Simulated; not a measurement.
Run report: SnPH₄Cl₃, nudged elastic band

- system: SnPH₄Cl₃
- method: RKS PBE0-D4/def2-SVP

It belongs to a series of runs on one base structure; here: band between the two ends. Figures and captions count atoms from 1; the log counts them from 0 in places.

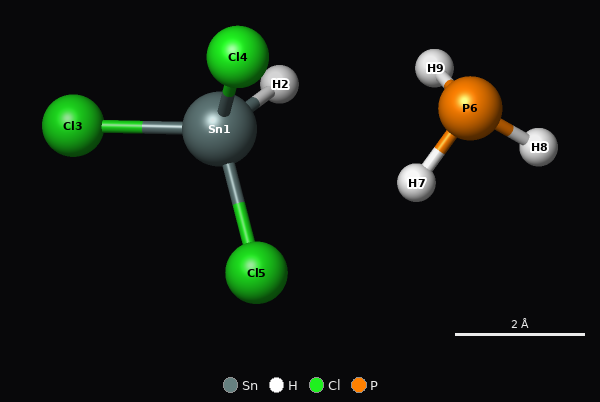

Fig. 1: The structure as given in the input (ball-and-stick view, seen at a tilt; atoms are numbered from 1 in the order of the input). Sticks mark near contacts. Bond lengths as drawn: Cl–Sn 2.33 Å, H–P 1.43 Å and H–Sn 1.70 Å.

Results in brief:

| quantity | value |
| --- | --- |
| outcome | converged |
| highest image above the start | 1.224 eV |
| highest image above the end | 1.497 eV |
| hardware | 4 threads of Intel Xeon @ 2.50GHz (Skylake/Cascade Lake), 16 GiB of memory available, shared host |
| wall time | 7.5 min (CPU time 27 min) |
| peak memory | 0.41 GiB |

Remarks:

Whether the highest image is a saddle point, and of what order, was not checked.

Input file:
```yaml
crystal:
  periodic: [false, false, false]
  atoms:
    - { symbol: Sn, position_ang: [0.522094, -0.099324, -0.152098] }
    - { symbol: H, position_ang: [0.787483, -0.1792, 1.523459] }
    - { symbol: Cl, position_ang: [2.523623, 0.124673, -1.318136] }
    - { symbol: Cl, position_ang: [-0.824245, 1.710872, -0.727222] }
    - { symbol: Cl, position_ang: [-0.528496, -2.020348, -0.949446] }
    - { symbol: P, position_ang: [-3.391016, 0.241639, 1.508301] }
    - { symbol: H, position_ang: [-2.907223, -0.68452, 0.533648] }
    - { symbol: H, position_ang: [-3.774803, -0.798759, 2.411303] }
    - { symbol: H, position_ang: [-2.107316, 0.392866, 2.121091] }
basis:
  gaussian: { orbitals: def2-SVP }
hamiltonian:
  xc: pbe0
  dispersion: d4
neb:
  order_check: false
  images: 4
  f_tol: 0.03
  max_iterations: 60
  climbing: false
  final_atoms:
    - { symbol: Sn, position_ang: [-0.779922, -0.15284505, -0.63175892] }
    - { symbol: H, position_ang: [0.17778305, 0.46500422, 2.96908424] }
    - { symbol: Cl, position_ang: [1.34922471, -0.1457469, 0.33655594] }
    - { symbol: Cl, position_ang: [-0.83838323, 1.62070884, -2.14951552] }
    - { symbol: Cl, position_ang: [-0.91196398, -2.11608867, -1.89763424] }
    - { symbol: P, position_ang: [-2.59106047, 0.06697768, 1.07105192] }
    - { symbol: H, position_ang: [-3.52917257, -0.46703143, 0.13157267] }
    - { symbol: H, position_ang: [-2.26988513, -1.22571433, 1.5912933] }
    - { symbol: H, position_ang: [-0.30651939, 0.64263464, 3.53025061] }
  initial_path:
    images:
      - { positions_ang: [[0.522094, -0.099324, -0.152098], [0.787483, -0.1792, 1.523459], [2.523623, 0.124673, -1.318136], [-0.824245, 1.710872, -0.727222], [-0.528496, -2.020348, -0.949446], [-3.391016, 0.241639, 1.508301], [-2.907223, -0.68452, 0.533648], [-3.774803, -0.798759, 2.411303], [-2.107316, 0.392866, 2.121091]] }
      - { positions_ang: [[0.3114817, -0.0551674, -0.09349955], [0.47398894, -0.09577494, 1.74779621], [2.42007562, 0.08983545, -1.11778464], [-0.96320126, 1.80796427, -0.76456232], [-0.76248055, -2.00381614, -0.88421729], [-3.08257838, 0.13699725, 1.25508169], [-3.09484701, -0.78010261, 0.35330372], [-3.32812302, -0.65349149, 2.33978296], [-1.67421504, 0.24145461, 2.1149992]] }
      - { positions_ang: [[0.1008694, -0.01101081, -0.03490109], [0.16049489, -0.01234988, 1.97213343], [2.31652824, 0.05499789, -0.91743328], [-1.10215752, 1.90505653, -0.80190264], [-0.9964651, -1.98728427, -0.81898857], [-2.77414076, 0.03235551, 1.00186239], [-3.28247102, -0.87568521, 0.17295944], [-2.88144304, -0.50822398, 2.26826292], [-1.24111408, 0.09004322, 2.1089074]] }
      - { positions_ang: [[-0.1595338, -0.02171502, -0.13083328], [0.0385549, 0.11649096, 2.26125847], [2.08164858, 0.00091391, -0.58649489], [-1.10498517, 1.8870239, -1.08636134], [-1.0731587, -2.00643241, -1.00862622], [-2.61414966, -0.00257675, 0.91441257], [-3.40686093, -0.8321875, 0.09254437], [-2.58045947, -0.59361504, 2.10426098], [-0.88095475, 0.13999695, 2.39073932]] }
      - { positions_ang: [[-0.4697279, -0.08728004, -0.3812961], [0.10816897, 0.29074759, 2.61517135], [1.71543665, -0.0724165, -0.12496947], [-0.9716842, 1.75386637, -1.61793843], [-0.99256134, -2.06126054, -1.45313023], [-2.60260506, 0.03220046, 0.99273224], [-3.46801675, -0.64960946, 0.11205852], [-2.4251723, -0.90966469, 1.84777714], [-0.59373707, 0.3913158, 2.96049496]] }
      - { positions_ang: [[-0.779922, -0.15284505, -0.63175892], [0.17778305, 0.46500422, 2.96908424], [1.34922471, -0.1457469, 0.33655594], [-0.83838323, 1.62070884, -2.14951552], [-0.91196398, -2.11608867, -1.89763424], [-2.59106047, 0.06697768, 1.07105192], [-3.52917257, -0.46703143, 0.13157267], [-2.26988513, -1.22571433, 1.5912933], [-0.30651939, 0.64263464, 3.53025061]] }
```

Launched with:
```bash
dft run input.yaml --threads 4 --pin off --max-ram 5120MiB --backend cpu --events-out ev --progress --plain --runs-dir out
```

The program's output:
```
Engine: dft, x86_64-unknown-linux-gnu
Functional definition: PBE0
  parameter a = 0.25
  parameter kappa = 0.804
  parameter beta = 0.06672455060314922
  exchange = (1 - a)*pbe_x(kappa = kappa, mu = beta*pi^2/3) + a*exact_x
  correlation = pbe_c(beta = beta)
1274 factors; integrals over basis functions are off by at most 3.2e-4 eV
mean field evaluation 1: about -52724.4526 eV, gradient 2.1e1 eV
mean field evaluation 2: about -52723.7846 eV, gradient 2.7e1 eV
mean field evaluation 4: about -52725.7511 eV, gradient 4.1e-1 eV
mean field evaluation 8: about -52725.7581 eV, gradient 1.6e-2 eV
mean field -52725.75814543 eV, -1937.6358730422 hartree, gradient 4.6e-5 eV, S^2 0.000000; 0 other end points of the search recorded, 0 dependent functions left out
the calculation of the forces begins
reference -52725.75817574 eV, -1937.6358741558 hartree; 46, 46 occupied and 72, 72 virtual orbitals, 1274 factors
1277 factors; integrals over basis functions are off by at most 5.0e-4 eV
mean field evaluation 16: about -52723.8151 eV, gradient 2.9e1 eV
mean field -52726.00903322 eV, -1937.6450929984 hartree, gradient 3.2e-5 eV, S^2 0.000000; 0 other end points of the search recorded, 0 dependent functions left out
[... from here on the field's lines of each further geometry are left out, up to the last ...]
NEB iter   1: max|band force component| = 4.728e0 eV/Å  barrier→ = 4.0801 eV  barrier← = 4.3528 eV  Δτ_max = 0.2000 Å  (153 SCF iters)
NEB iter   2: max|band force component| = 3.230e0 eV/Å  barrier→ = 3.0620 eV  barrier← = 3.3348 eV  Δτ_max = 0.1983 Å  (128 SCF iters)
NEB iter   3: max|band force component| = 1.047e0 eV/Å  barrier→ = 2.8548 eV  barrier← = 3.1276 eV  Δτ_max = 0.2000 Å  (114 SCF iters)
NEB iter   4: max|band force component| = 1.095e0 eV/Å  barrier→ = 2.3624 eV  barrier← = 2.6352 eV  Δτ_max = 0.0995 Å  (110 SCF iters)
NEB iter   5: max|band force component| = 6.189e-1 eV/Å  barrier→ = 2.2656 eV  barrier← = 2.5384 eV  Δτ_max = 0.1976 Å  (110 SCF iters)
NEB iter   6: max|band force component| = 8.604e-1 eV/Å  barrier→ = 1.9173 eV  barrier← = 2.1901 eV  Δτ_max = 0.1006 Å  (107 SCF iters)
NEB iter   7: max|band force component| = 5.228e-1 eV/Å  barrier→ = 1.4530 eV  barrier← = 1.7258 eV  Δτ_max = 0.1028 Å  (108 SCF iters)
NEB iter   8: max|band force component| = 4.848e-1 eV/Å  barrier→ = 1.1825 eV  barrier← = 1.4553 eV  Δτ_max = 0.0999 Å  (105 SCF iters)
NEB iter   9: max|band force component| = 3.100e-1 eV/Å  barrier→ = 1.0873 eV  barrier← = 1.3601 eV  Δτ_max = 0.0997 Å  (106 SCF iters)
NEB iter  10: max|band force component| = 2.108e-1 eV/Å  barrier→ = 1.0070 eV  barrier← = 1.2798 eV  Δτ_max = 0.1000 Å  (106 SCF iters)
NEB iter  11: max|band force component| = 2.184e-1 eV/Å  barrier→ = 0.9376 eV  barrier← = 1.2104 eV  Δτ_max = 0.1002 Å  (106 SCF iters)
NEB iter  12: max|band force component| = 2.273e-1 eV/Å  barrier→ = 0.9629 eV  barrier← = 1.2356 eV  Δτ_max = 0.0500 Å  (105 SCF iters)
NEB iter  13: max|band force component| = 1.955e-1 eV/Å  barrier→ = 0.9719 eV  barrier← = 1.2447 eV  Δτ_max = 0.0502 Å  (106 SCF iters)
NEB iter  14: max|band force component| = 1.045e-1 eV/Å  barrier→ = 0.9888 eV  barrier← = 1.2616 eV  Δτ_max = 0.0502 Å  (105 SCF iters)
NEB iter  15: max|band force component| = 9.479e-2 eV/Å  barrier→ = 1.0127 eV  barrier← = 1.2855 eV  Δτ_max = 0.1004 Å  (104 SCF iters)
NEB iter  16: max|band force component| = 1.448e-1 eV/Å  barrier→ = 1.0826 eV  barrier← = 1.3553 eV  Δτ_max = 0.0503 Å  (105 SCF iters)
NEB iter  17: max|band force component| = 1.240e-1 eV/Å  barrier→ = 1.1357 eV  barrier← = 1.4085 eV  Δτ_max = 0.0499 Å  (106 SCF iters)
NEB iter  18: max|band force component| = 1.169e-1 eV/Å  barrier→ = 1.1826 eV  barrier← = 1.4554 eV  Δτ_max = 0.0502 Å  (108 SCF iters)
NEB iter  19: max|band force component| = 1.847e-1 eV/Å  barrier→ = 1.2416 eV  barrier← = 1.5144 eV  Δτ_max = 0.0499 Å  (102 SCF iters)
NEB iter  20: max|band force component| = 2.072e-1 eV/Å  barrier→ = 1.3144 eV  barrier← = 1.5872 eV  Δτ_max = 0.0999 Å  (107 SCF iters)
NEB iter  21: max|band force component| = 2.895e-1 eV/Å  barrier→ = 1.4624 eV  barrier← = 1.7352 eV  Δτ_max = 0.0999 Å  (109 SCF iters)
NEB iter  22: max|band force component| = 3.580e-1 eV/Å  barrier→ = 1.5888 eV  barrier← = 1.8616 eV  Δτ_max = 0.1983 Å  (107 SCF iters)
NEB iter  23: max|band force component| = 4.403e-1 eV/Å  barrier→ = 1.5132 eV  barrier← = 1.7859 eV  Δτ_max = 0.1011 Å  (106 SCF iters)
NEB iter  24: max|band force component| = 3.117e-1 eV/Å  barrier→ = 1.3972 eV  barrier← = 1.6700 eV  Δτ_max = 0.1001 Å  (106 SCF iters)
NEB iter  25: max|band force component| = 2.168e-1 eV/Å  barrier→ = 1.4553 eV  barrier← = 1.7281 eV  Δτ_max = 0.2000 Å  (104 SCF iters)
NEB iter  26: max|band force component| = 3.576e-1 eV/Å  barrier→ = 1.3550 eV  barrier← = 1.6278 eV  Δτ_max = 0.1006 Å  (106 SCF iters)
NEB iter  27: max|band force component| = 3.267e-1 eV/Å  barrier→ = 1.3505 eV  barrier← = 1.6233 eV  Δτ_max = 0.1008 Å  (107 SCF iters)
NEB iter  28: max|band force component| = 1.383e-1 eV/Å  barrier→ = 1.3032 eV  barrier← = 1.5759 eV  Δτ_max = 0.1593 Å  (106 SCF iters)
NEB iter  29: max|band force component| = 1.829e-1 eV/Å  barrier→ = 1.2225 eV  barrier← = 1.4952 eV  Δτ_max = 0.0799 Å  (106 SCF iters)
NEB iter  30: max|band force component| = 2.828e-1 eV/Å  barrier→ = 1.1991 eV  barrier← = 1.4719 eV  Δτ_max = 0.0396 Å  (106 SCF iters)
NEB iter  31: max|band force component| = 1.527e-1 eV/Å  barrier→ = 1.2140 eV  barrier← = 1.4868 eV  Δτ_max = 0.0398 Å  (106 SCF iters)
NEB iter  32: max|band force component| = 7.915e-2 eV/Å  barrier→ = 1.2616 eV  barrier← = 1.5344 eV  Δτ_max = 0.0398 Å  (105 SCF iters)
NEB iter  33: max|band force component| = 1.033e-1 eV/Å  barrier→ = 1.2870 eV  barrier← = 1.5598 eV  Δτ_max = 0.0199 Å  (104 SCF iters)
NEB iter  34: max|band force component| = 6.155e-2 eV/Å  barrier→ = 1.2996 eV  barrier← = 1.5724 eV  Δτ_max = 0.0198 Å  (109 SCF iters)
NEB iter  35: max|band force component| = 7.059e-2 eV/Å  barrier→ = 1.2860 eV  barrier← = 1.5588 eV  Δτ_max = 0.0099 Å  (97 SCF iters)
NEB iter  36: max|band force component| = 5.864e-2 eV/Å  barrier→ = 1.2811 eV  barrier← = 1.5539 eV  Δτ_max = 0.0099 Å  (93 SCF iters)
NEB iter  37: max|band force component| = 4.961e-2 eV/Å  barrier→ = 1.2741 eV  barrier← = 1.5469 eV  Δτ_max = 0.0199 Å  (93 SCF iters)
NEB iter  38: max|band force component| = 4.106e-2 eV/Å  barrier→ = 1.2562 eV  barrier← = 1.5289 eV  Δτ_max = 0.0198 Å  (107 SCF iters)
NEB iter  39: max|band force component| = 3.810e-2 eV/Å  barrier→ = 1.2425 eV  barrier← = 1.5153 eV  Δτ_max = 0.0199 Å  (108 SCF iters)
the calculation of the forces begins
reference -52725.69282129 eV, -1937.6334724243 hartree; 46, 46 occupied and 72, 72 virtual orbitals, 1277 factors
1280 factors; integrals over basis functions are off by at most 6.2e-4 eV
mean field -52724.49268613 eV, -1937.5893682706 hartree, gradient 2.6e-5 eV, S^2 0.000000; 1 other end points of the search recorded, 0 dependent functions left out
the calculation of the forces begins
reference -52724.49271247 eV, -1937.5893692386 hartree; 46, 46 occupied and 72, 72 virtual orbitals, 1280 factors
NEB iter  40: max|band force component| = 2.941e-2 eV/Å  barrier→ = 1.2244 eV  barrier← = 1.4972 eV  Δτ_max = 0.0000 Å  (208 SCF iters)
```

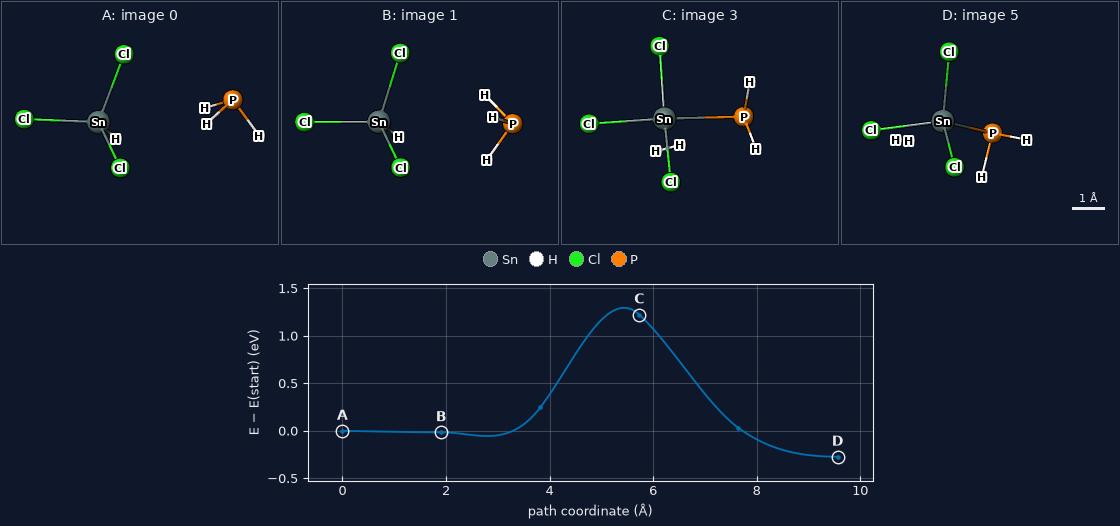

Fig. 2: Images of the last band (counted from 0; ball-and-stick, seen at a tilt) above the energy along the path; the line is a cubic interpolation that uses the forces. The highest image is number 3, 1.224 eV above the start and 1.497 eV above the end; the end lies 0.273 eV below the start. The path is 9.57 Å long. The band converged in 40 iterations.

```
Total energy: -52724.79959828 eV, -1937.6006470841 hartree
Atom 0 at    -0.599788    -0.168358    -0.083331 Å, force    -0.245439    -0.035270    -0.084284 eV/Å
Atom 1 at     0.402352     0.379112     2.064009 Å, force     0.012215     0.040476     0.144298 eV/Å
Atom 2 at     1.618879     0.003223    -0.876578 Å, force    -0.111542     0.021585     0.259699 eV/Å
Atom 3 at    -1.035220     2.103823    -0.726091 Å, force    -0.055400    -0.048235    -0.207511 eV/Å
Atom 4 at    -0.409278    -2.557603     0.006286 Å, force    -0.020895    -0.057509    -0.181600 eV/Å
Atom 5 at    -2.793122    -0.119161     1.218407 Å, force     0.094809     0.002715    -0.082362 eV/Å
Atom 6 at    -3.502869     0.182756     0.020355 Å, force    -0.069263    -0.003640    -0.004753 eV/Å
Atom 7 at    -3.016797    -1.526776     1.154656 Å, force    -0.001495     0.002242    -0.056846 eV/Å
Atom 8 at    -0.364057     0.390882     2.173187 Å, force     0.397010     0.077636     0.213359 eV/Å
Dipole moment:    -0.424090    -0.074157     0.365188 e Å
this run last wrote the band of iteration 40 to [file]
```

The last band as extended XYZ (Å, eV, eV/Å):
```
9
Properties=species:S:1:pos:R:3:forces:R:3 image=0 energy=-52726.02400
Sn    0.5221   -0.0993   -0.1521    0.0047   0.0010  -0.0013
H     0.7875   -0.1792    1.5235   -0.0009  -0.0012  -0.0029
Cl    2.5236    0.1247   -1.3181   -0.0052   0.0007   0.0025
Cl   -0.8242    1.7109   -0.7272    0.0013  -0.0027   0.0017
Cl   -0.5285   -2.0203   -0.9494    0.0008   0.0004   0.0000
P    -3.3910    0.2416    1.5083    0.0175  -0.0213  -0.0060
H    -2.9072   -0.6845    0.5336   -0.0071   0.0150   0.0119
H    -3.7748   -0.7988    2.4113    0.0024   0.0083  -0.0015
H    -2.1073    0.3929    2.1211   -0.0136  -0.0004  -0.0044
9
Properties=species:S:1:pos:R:3:forces:R:3 image=1 energy=-52726.03884
Sn    0.3702   -0.1357   -0.0471   -0.0019   0.0004  -0.0042
H     0.4709   -0.1432    1.6473    0.0001  -0.0013   0.0011
Cl    2.4885   -0.1581   -1.0125    0.0027  -0.0001   0.0000
Cl   -0.7200    1.7620   -0.8436    0.0025  -0.0029   0.0004
Cl   -0.7678   -1.9971   -0.8619    0.0015   0.0021  -0.0021
P    -3.3817   -0.1297    1.8210    0.0026  -0.0033   0.0062
H    -3.3427   -0.3028    0.4052   -0.0004  -0.0024  -0.0023
H    -2.3937   -1.1373    2.0478   -0.0030   0.0046  -0.0002
H    -2.4236    0.9298    1.7947   -0.0043   0.0030   0.0011
9
Properties=species:S:1:pos:R:3:forces:R:3 image=2 energy=-52725.77830
Sn    0.1344   -0.0529    0.1254    0.3851   0.0788   0.1233
H     0.4957    0.3237    1.7536    0.0438  -0.0468  -0.1650
Cl    2.0914   -0.0871   -1.1214    0.2397  -0.0034  -0.1227
Cl   -1.0434    1.6962   -0.8959   -0.0281  -0.1788  -0.0517
Cl   -0.6108   -2.2609   -0.1034   -0.0908   0.1544  -0.1054
P    -3.0674   -0.0333    1.6664   -0.1660   0.0156   0.2311
H    -3.1494    0.2945    0.2783    0.1775   0.0568   0.1485
H    -2.8999   -1.4238    1.4017    0.0704   0.0244   0.0958
H    -1.6506    0.2316    1.8463   -0.6316  -0.1010  -0.1541
9
Properties=species:S:1:pos:R:3:forces:R:3 image=3 energy=-52724.79957
Sn   -0.5998   -0.1684   -0.0833   -0.2454  -0.0353  -0.0843
H     0.4024    0.3791    2.0640    0.0122   0.0405   0.1443
Cl    1.6189    0.0032   -0.8766   -0.1115   0.0216   0.2597
Cl   -1.0352    2.1038   -0.7261   -0.0554  -0.0482  -0.2075
Cl   -0.4093   -2.5576    0.0063   -0.0209  -0.0575  -0.1816
P    -2.7931   -0.1192    1.2184    0.0948   0.0027  -0.0824
H    -3.5029    0.1828    0.0204   -0.0693  -0.0036  -0.0048
H    -3.0168   -1.5268    1.1547   -0.0015   0.0022  -0.0568
H    -0.3641    0.3909    2.1732    0.3970   0.0776   0.2134
9
Properties=species:S:1:pos:R:3:forces:R:3 image=4 energy=-52725.99338
Sn   -0.6949   -0.1618   -0.2345   -0.0312  -0.0160  -0.0465
H     0.4509    0.4122    2.4874    0.0266   0.0159   0.0877
Cl    1.6013    0.1852    0.0348   -0.0092   0.0226   0.1996
Cl   -1.1929    1.6503   -1.6413   -0.0419  -0.1355  -0.2392
Cl   -0.6412   -2.3655   -1.0491   -0.0752   0.0574  -0.2475
P    -2.6745   -0.1121    1.3072    0.0494   0.0215   0.0272
H    -3.4471    0.1765    0.1367   -0.0060   0.0051   0.0577
H    -2.8402   -1.5238    1.1524    0.0423   0.0098   0.0247
H    -0.2613    0.4270    2.7573    0.0452   0.0191   0.1362
9
Properties=species:S:1:pos:R:3:forces:R:3 image=5 energy=-52726.29679
Sn   -0.7799   -0.1528   -0.6318   -0.0069  -0.0013  -0.0099
H     0.1778    0.4650    2.9691   -0.0073   0.0037   0.0122
Cl    1.3492   -0.1457    0.3366   -0.0034   0.0015   0.0065
Cl   -0.8384    1.6207   -2.1495    0.0001  -0.0003   0.0003
Cl   -0.9120   -2.1161   -1.8976   -0.0020   0.0005   0.0028
P    -2.5911    0.0670    1.0711    0.0046   0.0030  -0.0030
H    -3.5292   -0.4670    0.1316    0.0037   0.0008   0.0007
H    -2.2699   -1.2257    1.5913    0.0049  -0.0019   0.0020
H    -0.3065    0.6426    3.5303    0.0062  -0.0062  -0.0116
```
